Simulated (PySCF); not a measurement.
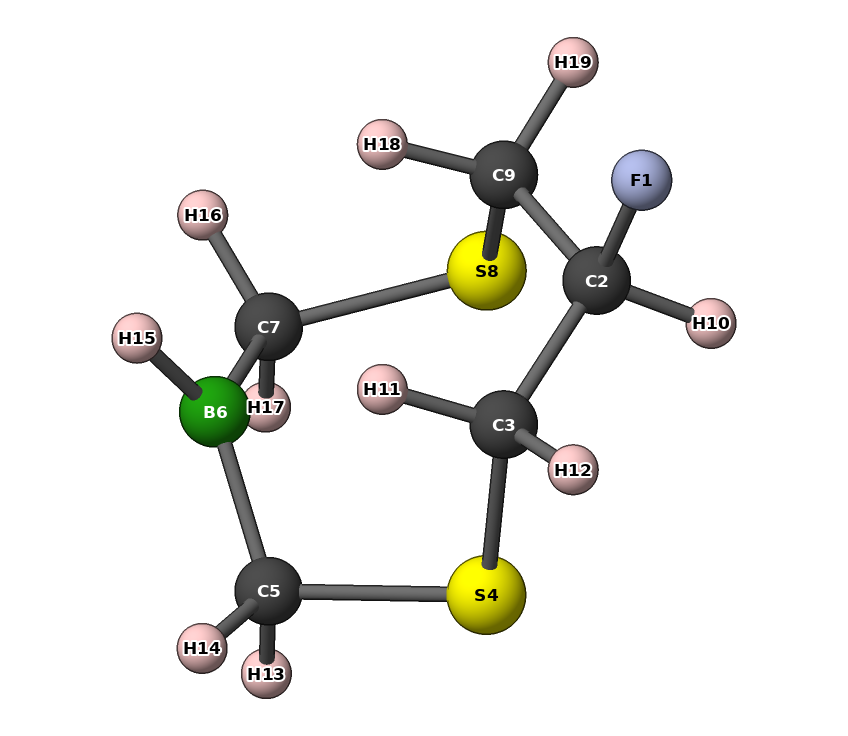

The questions are on isotropic NMR shieldings of the C atoms. Computed geometry: GFN2-xTB optimisation. No frequency run is at hand to confirm it as a minimum. Level of theory: GIAO PBE0/pcSseg-1 NMR shielding, non-relativistic, gas phase (PySCF 2.14.0).

Give the isotropic NMR shieldings of the C atoms atom by atom.

```tsv
atom	σ (ppm)
C2	90.6
C3	148.2
C5	159.4
C7	159.2
C9	148.0
```

The geometry is semi-empirical. Around B such bond lengths and angles can be off by a tenth of an ångström or more and by several degrees, and values that hang on the shape move with them.

Time and hardware: the PBE0/pcSseg-1 NMR shielding run behind this (19 atoms in its input) took 51 s of wall time on one thread of Arm Neoverse V2, with a peak memory of 0.97 GiB. The host was shared with other jobs.
